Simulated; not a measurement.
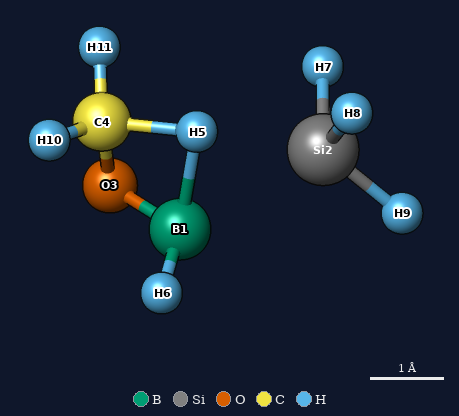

CH$_{7}$BOSi, before the constrained relaxation. A ball-and-stick model, seen face on.

The reaction that was planned forms Si2–H5, B1–C4 and breaks B1–Si2, C4–H5 (atoms numbered from 1 in input order).

Level of theory: RKS PBE0-D4/def2-SVP.

Input file:
```yaml
crystal:
  periodic: [false, false, false]
  atoms:
    - {symbol: B, position_ang: [-0.977700, -0.519300, -0.251800]}
    - {symbol: Si, position_ang: [1.254500, -0.942500, -0.260500]}
    - {symbol: O, position_ang: [-1.335200, 0.667500, -0.912200]}
    - {symbol: C, position_ang: [-0.858900, 1.270200, 0.233600]}
    - {symbol: H, position_ang: [0.065800, 0.273700, 0.544400]}
    - {symbol: H, position_ang: [-1.741800, -1.130400, 0.397100]}
    - {symbol: H, position_ang: [1.986400, 0.063200, -1.032200]}
    - {symbol: H, position_ang: [1.882200, -0.988300, 1.073400]}
    - {symbol: H, position_ang: [1.534400, -2.254700, -0.841000]}
    - {symbol: H, position_ang: [-1.585600, 1.435400, 1.023600]}
    - {symbol: H, position_ang: [-0.224000, 2.125300, 0.025700]}
basis:
  gaussian: {orbitals: def2-SVP}
hamiltonian: {xc: pbe0, dispersion: d4}
relax: {f_tol: 0.08, max_steps: 120, escape_saddle: false, constraints: [{distance: [1, 4]}, {distance: [0, 3]}, {distance: [0, 1]}, {distance: [3, 4]}]}
```

> Predict the outcome.

H11 moves most after the best rigid fit: 0.16 Å. By element the largest moves are H 0.16 Å, O 0.05 Å, Si 0.04 Å, C 0.03 Å, B 0.02 Å. Among the contacts that change: B1–H6 1.174 → 1.210 Å, Si2–H7 1.464 → 1.498 Å, B1–H5 1.534 → 1.503 Å, Si2–H8 1.475 → 1.502 Å. Bond angles that change, for instance: H5–C4–H11 102.6° → 98.9°, H8–Si2–H9 104.5° → 107.0°. The optimiser took 5 steps. The run took of the order of 14 core-seconds on a shared host.

Final geometry:

```xyz
11

B    -0.9964   -0.5206   -0.2480
Si    1.2312   -0.9660   -0.2823
O    -1.3831    0.6636   -0.9136
C    -0.8335    1.2719    0.2131
H     0.0373    0.2330    0.5405
H    -1.7316   -1.1796    0.4513
H     1.8901    0.1710   -1.0023
H     1.7453   -0.9660    1.1289
H     1.6613   -2.2599   -0.9057
H    -1.5297    1.5013    1.0309
H    -0.0909    2.0513   -0.0126
```

The end point in the same view:

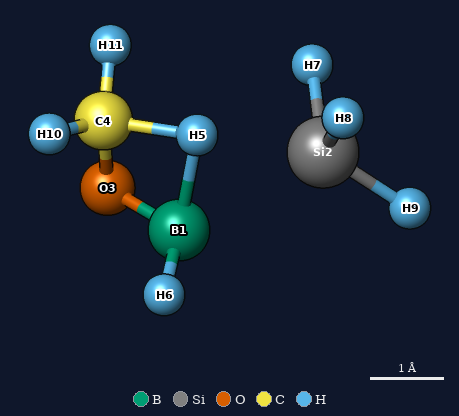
